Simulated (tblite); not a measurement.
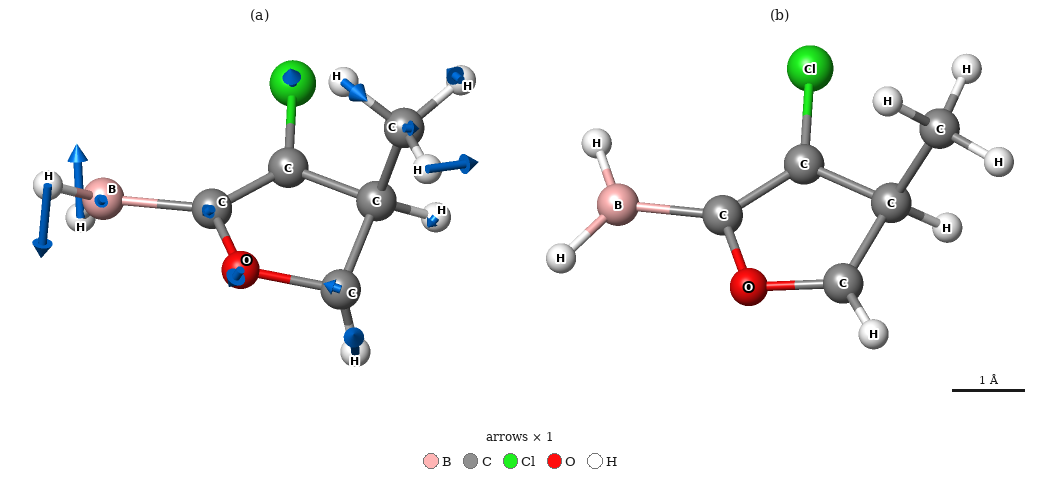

The structure of C$_{5}$H$_{7}$BClO (multiplicity 2) before (left) and after (right) a relaxation, at one scale. The blue arrows give the displacements, at their true length.

Style: ball-and-stick. Shown at a tilt.

Theory: GFN2-xTB geometry optimisation, gas phase in tblite. 

Summarise the run.

Answer. Over 84 geometry steps the energy falls by 32.4 kcal/mol. An H atom moves most after the best rigid fit: 1.35 Å. By element the largest moves are H 1.35 Å, O 0.42 Å, Cl 0.34 Å, C 0.26 Å, B 0.20 Å. Near-neighbour distances that change, for instance: C–O 1.418 → 1.330 Å, C–C 1.310 → 1.376 Å, C–Cl 1.749 → 1.696 Å, B–C 1.574 → 1.523 Å. Bond angles that change, for instance: C–C–H 106.5° → 128.7°, C–C–O 100.9° → 113.1°, C–C–C 106.8° → 114.1°. Among other motions, torsion angles change about B–C by about 55°, C–C by about 35°.

Run time: the GFN2-xTB geometry optimisation behind this (15 atoms in its input) needed 0.75 s (wall time) on one thread of AMD EPYC 7B13, with a peak memory of 0.18 GiB. The host was shared with other jobs, which can slow a run.
